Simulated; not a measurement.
Single-point calculation of WS

System: WS (2 atoms in the cell).
Method: DFT PBE+U, scalar-relativistic, plane waves, PAW, Ueff = 5 eV on W d.

The structure was built on a prototype by a generator; it need not be a known phase. The run did not end well. It belongs to a series of runs on one base structure; here: large parallel starting moments.

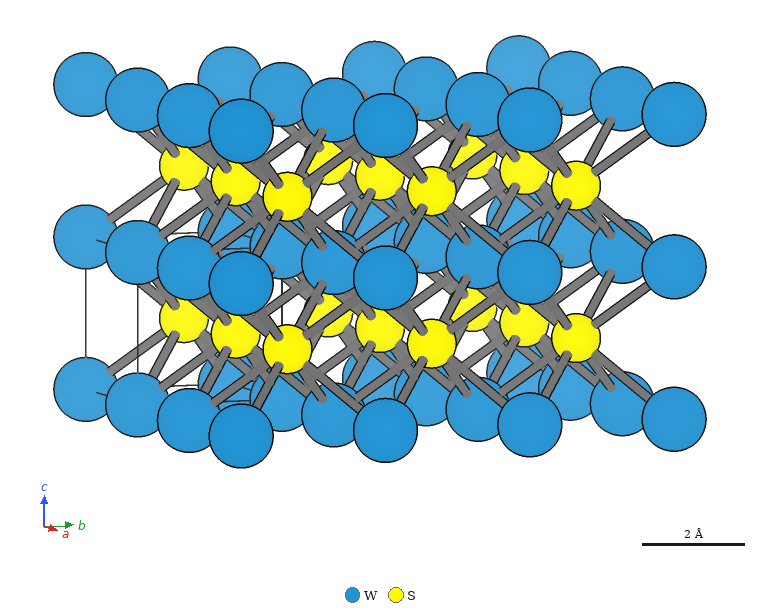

*The structure (ball-and-stick view of the cell of the calculation, repeated 3 × 3 × 2, seen slightly off an axis).*

The input
```yaml
crystal:
  lattice:
    - [3.0080722431, 0.0, 0.0]
    - [0.0, 3.0080722431, 0.0]
    - [0.0, 0.0, 3.0080722431]
  atoms:
    - { symbol: W, position: [0.0, 0.0, 0.0], spin: 2.5 }
    - { symbol: S, position: [0.5, 0.5, 0.5] }
basis:
  ecutwfc: 420
kpoints:
  mp_grid: { grid: [14, 14, 14] }
hamiltonian:
  xc: pbe
  hubbard: { sites: [{ species: W, l: d, u_eff: 5.0 }] }
scf:
  occupations: { method: gaussian, width: 0.05 }
output:
  forces: true
  stress: true
  eigenvalues: true
  populations: true
magnetization:
  spin_polarized: true
```

Machine: 1 thread of Arm Neoverse V1, 24 GiB of memory available, shared host.

Command:
```bash
dft run input.yaml --threads 1 --pin off --max-ram 2560MiB --backend cpu --events-out ev --progress --plain --runs-dir out
```

Output
```
W: projections on atomic orbitals take those of the free atom [Kr 4d10 4f14] 5s2 5p6 5d4 6s2, of charge +0.00 (hamiltonian.pseudopotentials.projection_atoms); the dataset's partial waves leave at most 6.5e-5 of an orbital's norm unspanned inside its sphere
S: projections on atomic orbitals take those of the free atom [Ne] 3s2 3p4, of charge +0.00 (hamiltonian.pseudopotentials.projection_atoms); the dataset's partial waves leave at most 1.6e-7 of an orbital's norm unspanned inside its sphere
Engine: dft, aarch64-unknown-linux-gnu
Pseudopotentials: kind: paw
Pseudopotential: W, paw, valence charge 14, recommended cutoff 420 eV (normal), W.paw
Pseudopotential: S, paw, valence charge 6, recommended cutoff 420 eV (normal), S.paw
Functional definition: PBE
  parameter kappa = 0.804
  parameter beta = 0.06672455060314922
  exchange = pbe_x(kappa = kappa, mu = beta*pi^2/3)
  correlation = pbe_c(beta = beta)
Crystal: 2 atoms, lattice volume = 27.219 Å³
Basis set: ecut = 420 eV, 515 PW (Γ), exchange–correlation on 48×48×48 points (8 copies of the dense FFT grid, shifted against one another)
Bands: 16, of which v1, the nominal top of the filled ones, is band 10 counted from 1 (9 counted from 0)
Symmetry: 48 space group operations
Space group: Pm-3m (ITA 221), of the structure as read, at distance tolerance 3.0e-5 Å
Magnetic group: BNS 221.92 (UNI 1594), of the structure as read, at distance tolerance 3.0e-5 Å
k-points: 120 of 2744
Non-local potential: W, projectors of the file, l = 0: 3, l = 1: 2, l = 2: 2, l = 3: 1
Non-local potential: S, projectors of the file, l = 0: 2, l = 1: 2, l = 2: 2
PAW form: soft (Blöchl's): semilocal exchange-correlation on the pseudo side does not see the compensation charge
PAW one-centre angular grid: W, 590 points (default); XC on 64 Gauss nodes
PAW one-centre angular grid: S, 110 points (default); XC on 64 Gauss nodes
Initial density: superposition of atomic densities (chi_scale 0.1, normalization cell)
Starting moments: Σ|m| = 2.5 μB on 1 of 2 sites
Initial wavefunctions: pseudopotential atomic-orbital guess
Functional: x = pbe(κ = 0.804, μ = 0.2195149727645171), c = pbe(β = 0.06672455060314922)
iter 1 solved again at ethr=1.11e-3 eV; its pass at ethr=3.10e-3 eV (dr2=2.23e-1 eV) is discarded
SCF iter   1: F=—  HF=-11279.545968 eV  |F-HF|=—  |Δ(HF+E_count)|=         —  Δρ=5.85e-2 (↑5.85e-2 ↓5.28e-2)  dr2=2.26e-1  dr2_m=7.19e-1  M=1.915 μB ∫|m|=2.052 μB  β_m=0.30  ethr=1.11e-3  ⟨swp⟩=1.0  Hψ=26643  notcnv=0
preconditioner: auto → none  [metal: Δε(μ)=0.019 eV  Ē_g=11.652 eV  σ=0.050 eV  W_gap=0.21  n_scr=6 (ndim 8)  ℏωp=24.7 eV  f_vac=0.000  D(μ)=0.87/eV (n_scr^D=6)  sad-step TF]
SCF iter   2: F=—  HF=-11279.885673 eV  |F-HF|=—  |Δ(HF+E_count)|=   3.40e-1  Δρ=4.08e-2 (↑4.08e-2 ↓3.93e-2)  dr2=7.71e-2  dr2_m=3.74e-1  M=1.881 μB ∫|m|=2.047 μB  β_m=0.30  ethr=1.11e-3  ⟨swp⟩=1.6  Hψ=4715  notcnv=0
SCF iter   3: F=—  HF=-11280.101970 eV  |F-HF|=—  |Δ(HF+E_count)|=   2.16e-1  Δρ=2.96e-2 (↑2.80e-2 ↓2.96e-2)  dr2=8.55e-3  dr2_m=2.02e-1  M=1.814 μB ∫|m|=2.013 μB  β_m=0.30  ethr=3.86e-4  ⟨swp⟩=2.4  Hψ=6720  notcnv=0  defer=181
SCF iter   4: F=—  HF=-11280.244151 eV  |F-HF|=—  |Δ(HF+E_count)|=   1.42e-1  Δρ=2.19e-2 (↑2.03e-2 ↓2.19e-2)  dr2=1.19e-3  dr2_m=1.11e-1  M=1.774 μB ∫|m|=1.992 μB  β_m=0.30  ethr=4.27e-5  ⟨swp⟩=2.4  Hψ=7013  notcnv=0  defer=213
SCF iter   5: F=—  HF=-11280.326449 eV  |F-HF|=—  |Δ(HF+E_count)|=   8.23e-2  Δρ=1.60e-2 (↑1.59e-2 ↓1.60e-2)  dr2=1.73e-4  dr2_m=6.34e-2  M=1.734 μB ∫|m|=1.965 μB  β_m=0.30  ethr=5.95e-6  ⟨swp⟩=2.0  Hψ=7123  notcnv=0  defer=220
SCF iter   6: F=—  HF=-11280.375164 eV  |F-HF|=—  |Δ(HF+E_count)|=   4.87e-2  Δρ=1.24e-2 (↑1.22e-2 ↓1.24e-2)  dr2=3.66e-4  dr2_m=3.78e-2  M=1.688 μB ∫|m|=1.933 μB  β_m=0.30  ethr=8.64e-7  ⟨swp⟩=2.3  Hψ=6326  notcnv=0  defer=220
SCF iter   7: F=—  HF=-11280.405739 eV  |F-HF|=—  |Δ(HF+E_count)|=   3.06e-2  Δρ=9.64e-3 (↑9.64e-3 ↓9.42e-3)  dr2=3.10e-4  dr2_m=2.26e-2  M=1.658 μB ∫|m|=1.910 μB  β_m=0.30  ethr=8.64e-7  ⟨swp⟩=2.6  Hψ=6678  notcnv=0  defer=220
SCF iter   8: F=—  HF=-11280.424888 eV  |F-HF|=—  |Δ(HF+E_count)|=   1.91e-2  Δρ=7.92e-3 (↑7.92e-3 ↓7.34e-3)  dr2=1.18e-3  dr2_m=1.44e-2  M=1.625 μB ∫|m|=1.884 μB  β_m=0.30  ethr=8.64e-7  ⟨swp⟩=2.1  Hψ=6325  notcnv=0  defer=221
Mixer restart at iter 8: flushing history
spin-set hold released at iteration 8 (site moments contracting): the magnetisation degrees of freedom join the quasi-Newton model from the next iteration; the mixer history was flushed
SCF iter   9: F=—  HF=-11280.437538 eV  |F-HF|=—  |Δ(HF+E_count)|=   1.26e-2  Δρ=6.40e-3 (↑6.23e-3 ↓6.40e-3)  dr2=2.63e-5  dr2_m=9.95e-3  M=1.583 μB ∫|m|=1.854 μB  β_m=0.55  ethr=8.64e-7  ⟨swp⟩=2.8  Hψ=6406  notcnv=0  defer=221
SCF iter  10: F=—  HF=-11280.472463 eV  |F-HF|=—  |Δ(HF+E_count)|=   3.49e-2  Δρ=5.00e-3 (↑5.00e-3 ↓2.48e-3)  dr2=1.18e-2  dr2_m=2.42e-3  M=1.451 μB ∫|m|=1.734 μB  β_m=0.53  ethr=1.32e-7  ⟨swp⟩=3.5  Hψ=9835  notcnv=0  defer=228
SCF iter  11: F=—  HF=-11280.479050 eV  |F-HF|=—  |Δ(HF+E_count)|=   6.59e-3  Δρ=2.15e-3 (↑1.96e-3 ↓2.15e-3)  dr2=1.57e-4  dr2_m=9.48e-4  M=1.352 μB ∫|m|=1.655 μB  β_m=0.77  ethr=1.32e-7  ⟨swp⟩=3.6  Hψ=10495  notcnv=0  defer=291
SCF iter  12: F=—  HF=-11280.484056 eV  |F-HF|=—  |Δ(HF+E_count)|=   5.01e-3  Δρ=9.42e-4 (↑9.42e-4 ↓6.24e-4)  dr2=1.51e-4  dr2_m=1.27e-4  M=1.256 μB ∫|m|=1.549 μB  β_m=0.69  ethr=1.32e-7  ⟨swp⟩=3.7  Hψ=8715  notcnv=0  defer=292
SCF iter  13: F=—  HF=-11280.484532 eV  |F-HF|=—  |Δ(HF+E_count)|=   4.76e-4  Δρ=6.38e-4 (↑6.38e-4 ↓3.77e-4)  dr2=1.76e-5  dr2_m=6.26e-5  M=1.254 μB ∫|m|=1.542 μB  β_m=0.85  ethr=1.32e-7  ⟨swp⟩=2.1  Hψ=6407  notcnv=0  defer=298
SCF iter  14: F=—  HF=-11280.484995 eV  |F-HF|=—  |Δ(HF+E_count)|=   4.62e-4  Δρ=2.17e-4 (↑2.17e-4 ↓1.57e-4)  dr2=8.46e-6  dr2_m=6.34e-6  M=1.243 μB ∫|m|=1.523 μB  β_m=0.86  ethr=8.79e-8  ⟨swp⟩=2.8  Hψ=6358  notcnv=0  defer=298
SCF iter  15: F=—  HF=-11280.485031 eV  |F-HF|=—  |Δ(HF+E_count)|=   3.66e-5  Δρ=4.07e-5 (↑4.07e-5 ↓2.94e-5)  dr2=2.22e-7  dr2_m=1.53e-7  M=1.242 μB ∫|m|=1.519 μB  β_m=0.93  ethr=4.23e-8  ⟨swp⟩=2.0  Hψ=5937  notcnv=0  defer=298
iter 16 did not close the SCF: its close was put off for a magnetic moment that had not settled (scf_convergence_deferred on its scf_iter line)
SCF iter  16: F=-11280.485033 eV  HF=-11280.485033 eV  |F-HF|=3.08e-8  |Δ(HF+E_count)|=   1.77e-6  Δρ=9.60e-6 (↑9.60e-6 ↓8.09e-6)  dr2=7.29e-9  dr2_m=1.76e-8  M=1.240 μB ∫|m|=1.516 μB  β_m=0.95  ethr=5.00e-10  ⟨swp⟩=8.9  Hψ=18214  notcnv=0
SCF iter  17: F=-11280.485033 eV  HF=-11280.485033 eV  |F-HF|=2.62e-9  |Δ(HF+E_count)|=   8.02e-8  Δρ=2.11e-6 (↑1.60e-6 ↓2.11e-6)  dr2=6.02e-10  dr2_m=6.46e-10  M=1.240 μB ∫|m|=1.517 μB  ethr=3.65e-11  ⟨swp⟩=1.5  Hψ=11917  notcnv=0
SCF 1 converged in 17 iterations: F = -11280.485033 eV  dr2 = 6.02e-10
  greatest PAW one-centre occupation: 1.000 electrons in one spin orbital (limit 2), on the W atom at site 0 (counted from 0), in its partial waves of l = 0
Symmetry: 16 space group operations
k-points: 288 of 2744
Initial density: read from a saved state, or passed on in memory by an earlier SCF of this step, an earlier step, the calling program or the single point that the run made first
Starting moments: Σ|m| = 2.5 μB on 1 of 2 sites; this step starts from the density that it was given
Initial wavefunctions: those read from a saved state, or passed on in memory by an earlier step or the calling program
iter 1 solved again at ethr=3.01e-12 eV; its pass at ethr=5.00e-6 eV (dr2=6.01e-10 eV) is discarded
SCF iter   1: F=—  HF=-11280.485033 eV  |F-HF|=—  |Δ(HF+E_count)|=         —  Δρ=2.11e-6 (↑1.60e-6 ↓2.11e-6)  dr2=6.01e-10  dr2_m=6.45e-10  M=1.240 μB ∫|m|=1.517 μB  ethr=3.01e-12  ⟨swp⟩=1.0  Hψ=58057  notcnv=0
preconditioner: auto → none  [metal: Δε(μ)=0.002 eV  Ē_g=11.545 eV  σ=0.050 eV  W_gap=0.02  n_scr=6 (ndim 8)  ℏωp=24.7 eV  f_vac=0.000  D(μ)=1.15/eV (n_scr^D=6)]
SCF iter   2: F=—  HF=-11280.485031 eV  |F-HF|=—  |Δ(HF+E_count)|=   2.04e-6  Δρ=5.76e-5 (↑5.76e-5 ↓4.08e-5)  dr2=3.56e-6  dr2_m=1.42e-7  M=1.239 μB ∫|m|=1.515 μB  ethr=5.00e-6  ⟨swp⟩=1.0  Hψ=42692  notcnv=0
SCF iter   3: F=—  HF=-11280.485033 eV  |F-HF|=—  |Δ(HF+E_count)|=   1.96e-6  Δρ=8.18e-6 (↑6.02e-6 ↓8.18e-6)  dr2=2.44e-8  dr2_m=6.95e-9  M=1.240 μB ∫|m|=1.517 μB  ethr=5.00e-10  ⟨swp⟩=1.9  Hψ=21971  notcnv=0
SCF iter   4: F=-11280.485033 eV  HF=-11280.485033 eV  |F-HF|=3.64e-12  |Δ(HF+E_count)|=   7.92e-8  Δρ=2.07e-7 (↑1.88e-7 ↓2.07e-7)  dr2=2.21e-11  dr2_m=5.71e-12  M=1.240 μB ∫|m|=1.517 μB  ethr=2.65e-10  ⟨swp⟩=1.0  Hψ=20736  notcnv=0
an SCF along what the orbitals of the run's state read of its open shells (or to have them read: on a GPU, or by another smearing), with 32 of the crystal's symmetry operations given up (288 k-points in place of 120), reached no lower state that the run goes on to. This is no proof of a minimum
Symmetry: 12 space group operations
iter 1 solved again at ethr=3.01e-12 eV; its pass at ethr=5.00e-6 eV (dr2=6.01e-10 eV) is discarded
SCF iter   1: F=—  HF=-11280.485033 eV  |F-HF|=—  |Δ(HF+E_count)|=         —  Δρ=2.11e-6 (↑1.60e-6 ↓2.11e-6)  dr2=6.01e-10  dr2_m=6.45e-10  M=1.240 μB ∫|m|=1.517 μB  ethr=3.01e-12  ⟨swp⟩=1.0  Hψ=58304  notcnv=0
SCF iter   2: F=—  HF=-11280.484996 eV  |F-HF|=—  |Δ(HF+E_count)|=   3.72e-5  Δρ=1.25e-4 (↑1.25e-4 ↓3.98e-5)  dr2=2.54e-6  dr2_m=9.61e-7  M=1.237 μB ∫|m|=1.513 μB  ethr=5.00e-6  ⟨swp⟩=1.0  Hψ=42761  notcnv=0
SCF iter   3: F=—  HF=-11280.485032 eV  |F-HF|=—  |Δ(HF+E_count)|=   3.65e-5  Δρ=2.04e-5 (↑2.04e-5 ↓1.76e-5)  dr2=3.30e-8  dr2_m=6.71e-8  M=1.241 μB ∫|m|=1.518 μB  ethr=5.00e-10  ⟨swp⟩=2.0  Hψ=22944  notcnv=0
SCF iter   4: F=-11280.485033 eV  HF=-11280.485033 eV  |F-HF|=1.82e-10  |Δ(HF+E_count)|=   6.82e-7  Δρ=1.57e-6 (↑1.57e-6 ↓7.53e-7)  dr2=9.33e-10  dr2_m=2.33e-10  M=1.240 μB ∫|m|=1.517 μB  ethr=5.00e-10  ⟨swp⟩=1.0  Hψ=20736  notcnv=0
an SCF along what the orbitals of the run's state read of its open shells (or to have them read: on a GPU, or by another smearing), with 36 of the crystal's symmetry operations given up (288 k-points in place of 120), reached no lower state that the run goes on to. This is no proof of a minimum
Symmetry: 1 space group operations
k-points: 1376 of 2744 (time reversal used)
Starting moments: Σ|m| = 4 μB on 1 of 2 sites
iter 1 solved again at ethr=8.41e-4 eV; its pass at ethr=3.10e-3 eV (dr2=1.68e-1 eV) is discarded
SCF iter   1: F=—  HF=-11278.925623 eV  |F-HF|=—  |Δ(HF+E_count)|=         —  Δρ=2.73e-2 (↑2.73e-2 ↓2.64e-2)  dr2=1.70e-1  dr2_m=1.43e-1  M=2.993 μB ∫|m|=3.214 μB  β_m=0.30  ethr=8.41e-4  ⟨swp⟩=1.0  Hψ=305236  notcnv=0
preconditioner: auto → none  [metal: Δε(μ)=0.006 eV  Ē_g=12.194 eV  σ=0.050 eV  W_gap=0.07  n_scr=6 (ndim 8)  ℏωp=24.7 eV  f_vac=0.000  D(μ)=1.63/eV (n_scr^D=18)  sad-step TF]
SCF iter   2: F=—  HF=-11279.230567 eV  |F-HF|=—  |Δ(HF+E_count)|=         —  Δρ=2.66e-2 (↑2.66e-2 ↓2.47e-2)  dr2=5.01e-2  dr2_m=1.47e-1  M=2.677 μB ∫|m|=2.963 μB  β_m=0.30  ethr=8.41e-4  ⟨swp⟩=1.9  Hψ=52818  notcnv=0
Mixer restart at iter 2: flushing history
SCF iter   3: F=—  HF=-11279.521420 eV  |F-HF|=—  |Δ(HF+E_count)|=   2.91e-1  Δρ=2.42e-2 (↑2.42e-2 ↓2.41e-2)  dr2=1.75e-2  dr2_m=1.37e-1  M=2.414 μB ∫|m|=2.755 μB  β_m=0.65  ethr=2.51e-4  ⟨swp⟩=2.4  Hψ=69597  notcnv=0  defer=1063
SCF iter   4: F=—  HF=-11280.185732 eV  |F-HF|=—  |Δ(HF+E_count)|=   6.64e-1  Δρ=1.78e-2 (↑1.78e-2 ↓1.40e-2)  dr2=2.72e-2  dr2_m=5.91e-2  M=1.978 μB ∫|m|=2.322 μB  β_m=0.63  ethr=8.73e-5  ⟨swp⟩=3.2  Hψ=93274  notcnv=0  defer=1495
SCF iter   5: F=—  HF=-11280.449527 eV  |F-HF|=—  |Δ(HF+E_count)|=   2.64e-1  Δρ=5.80e-3 (↑4.42e-3 ↓5.80e-3)  dr2=2.81e-3  dr2_m=5.78e-3  M=1.558 μB ∫|m|=1.893 μB  β_m=0.79  ethr=8.73e-5  ⟨swp⟩=2.3  Hψ=102985  notcnv=0  defer=3214
SCF iter   6: F=—  HF=-11280.473192 eV  |F-HF|=—  |Δ(HF+E_count)|=   2.37e-2  Δρ=4.36e-3 (↑4.36e-3 ↓2.40e-3)  dr2=3.22e-3  dr2_m=2.57e-3  M=1.418 μB ∫|m|=1.729 μB  β_m=0.81  ethr=1.41e-5  ⟨swp⟩=2.2  Hψ=91749  notcnv=0  defer=3706
SCF iter   7: F=—  HF=-11280.482508 eV  |F-HF|=—  |Δ(HF+E_count)|=   9.32e-3  Δρ=1.39e-3 (↑1.39e-3 ↓8.86e-4)  dr2=1.21e-4  dr2_m=2.88e-4  M=1.315 μB ∫|m|=1.611 μB  β_m=0.91  ethr=1.41e-5  ⟨swp⟩=2.2  Hψ=75663  notcnv=0  defer=3715
Step cancelled. What follows is not a result of the run: it is the report of the last solve that finished, which converged after 17 SCF iterations.
Magnetization: 1.2400 μB (10.6200 up, 9.3800 down)
Absolute magnetization: 1.5168 μB (∫|ρ↑−ρ↓|, with the PAW one-centre terms)
Spin contamination: 0.0796 ħ² per cell (⟨S²⟩ above its minimum at these occupations)
Per-site moments (μB) at R_I (Å): [(0.9906006505411282, 1.0745901288141688), (-0.1142656893309303, 1.0745901288141688)]
Free energy (F): -11280.485033 eV
Harris-Foulkes:  -11280.485033 eV  (|F-HF|=2.62e-9)
Internal energy: -11280.483590 eV  (E = F + TS)
E sigma→0 (E₀):  -11280.484311 eV
Entropy (-TS):   -0.001443 eV (-0.722 meV/atom)
Fermi energy:    20.254219 eV
--- Per-component energies (eV) ---
  E_band       = -54.731697
  E_kinetic    = 566.645640
  E_local      = -720.544501  (includes V_loc(G=0)·N_el)
  E_nonlocal   = 30.542237
  E_hartree    = 266.271735
  E_xc         = -366.832120
  E_vxc        = -330.173846  (∫ρ·V_xc dr)
  E_hubbard    = 5.281488  (on-site DFT+U / exact-exchange correction)
  E_vhub       = -2.284096  (the Hubbard potential's part of the band-sum identity)
  E_paw        = -9163.854063  (= ΣΔE_a)
  E_vpaw       = -131.461061  (= ΣTr[D̂ρ^β])
  E_aug_tail   = -0.000062  (compensation charges beyond the density's cutoff)
  E_ewald      = -1897.993942
  E_smearing   = -0.001443  (= −TS)
  E_closure    = -0.000000  (closes the sum)
  Σ components = -11280.485033   (vs F -11280.485033, Δ=0.00e0)
--- Forces (eV/Å), atoms counted from 1 ---
  atom   1  W     -0.00000000    -0.00000000    -0.00000000
  atom   2  S      0.00000000     0.00000000    -0.00000000
  max |Σ_I F_I| component: 3.22e-30 eV/Å
--- Stress (GPa, compression-positive) ---
       13.737384       0.000000       0.000000
       -0.000000      13.737384       0.000000
        0.000000       0.000000      13.737384
  P = ⅓ Tr σ = 13.7374 GPa (137.374 kbar)
--- Band table (eV; the first three rows and the last of 240) ---
  k-point 0 ↑: bands = ["-54.4034", "-18.6497", "-18.6497", "-18.6497", "2.4871", "14.6381", "14.6381", "17.2706", "17.2706", "17.2706", "19.9798", "19.9798", "19.9798", "22.3183", "29.5000", "29.5000"]
  k-point 1 ↑: bands = ["-54.4025", "-18.6715", "-18.6477", "-18.6477", "2.5711", "14.4536", "14.6887", "17.0504", "17.0504", "17.1975", "20.0080", "20.2315", "20.2315", "22.7139", "29.1085", "29.6792"]
  k-point 2 ↑: bands = ["-54.4001", "-18.7320", "-18.6423", "-18.6423", "2.8169", "13.7941", "14.8357", "16.5605", "16.5605", "17.3530", "20.0883", "20.8242", "20.8242", "23.5927", "28.1707", "30.2210"]
  k-point 119 ↓: bands = ["-53.8077", "-18.2146", "-18.2146", "-18.2146", "7.0776", "12.0414", "12.0414", "12.0414", "22.7467", "22.7467", "22.7467", "23.6339", "23.6339", "27.0283", "27.0283", "27.0283"]
End of that report.
Error: SIGTERM received: cancelled by the caller after 7 completed SCF iterations
```

What the run reported

```csv
quantity,value
outcome,stopped at the time limit
space group (tolerance 0.01 Å),Pm-3m (221)
wall time,4.1 min
peak memory,1.6 GiB
```

The run was cut off by its time limit, so the output is incomplete. The electronic state found may not be the lowest one.
